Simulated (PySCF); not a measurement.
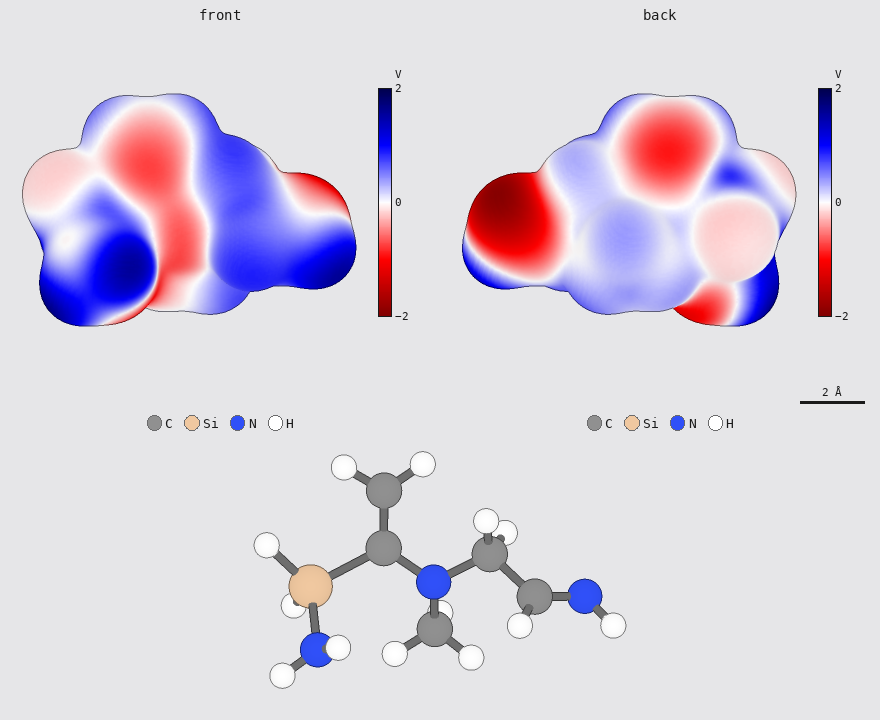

The picture shows: C₅H₁₃N₃Si (SMILES [H]/N=C/CN(C)C(=C)[SiH2]N). The molecular electrostatic potential painted on the density surface at 0.002 e/bohr³, seen from the front and from behind; red is negative and blue positive. The bare structure is drawn below in the same view.

Geometry: GFN2-xTB.

Computed with PySCF, PBE0/pcSseg-1, SCF density, gas phase, non-relativistic.

```xyz
22

C     0.9905   -1.3578    1.5784
C     0.8628   -0.6912    0.4264
Si    2.4096   -0.4627   -0.6485
N     2.3934    1.1672   -1.2225
N    -0.3120   -0.0659    0.0216
C    -0.6534   -0.1352   -1.3821
C    -1.4775   -0.1430    0.8799
C    -2.4239    0.9806    0.5977
N    -3.6596    0.7765    0.5509
H     1.9502   -1.7382    1.8776
H     0.1824   -1.5570    2.2627
H     3.5738   -0.8315    0.1711
H     2.4141   -1.2887   -1.8622
H     3.1542    1.4686   -1.8099
H     2.1655    1.8979   -0.5663
H     0.2138    0.1186   -1.9845
H    -1.4487    0.5807   -1.5925
H    -1.0108   -1.1339   -1.6684
H    -2.0138   -1.0998    0.7944
H    -1.1479   -0.0193    1.9166
H    -1.9340    1.9572    0.4716
H    -4.2390    1.5965    0.3855
```

Question: Which sites attract a positive test charge, and which a negative one?

Answer: A positive charge is drawn to the negative regions and a negative charge to the positive ones. The most negative region (about −1.9 V) lies over N9, the most positive (about +1.6 V) over H14, H15 and H22. N9 is a likely acceptor of a hydrogen bond.

Question: What dipole moment does the calculation give?

Answer: Its dipole moment is 2.64 D.

Time and hardware: the PBE0/pcSseg-1 NMR shielding run behind this (22 atoms in its input) took 2.8 min (wall time) on one thread of Intel Xeon at 2.5 GHz, with a peak memory of 1.1 GiB. The host was shared, so the time is rough.
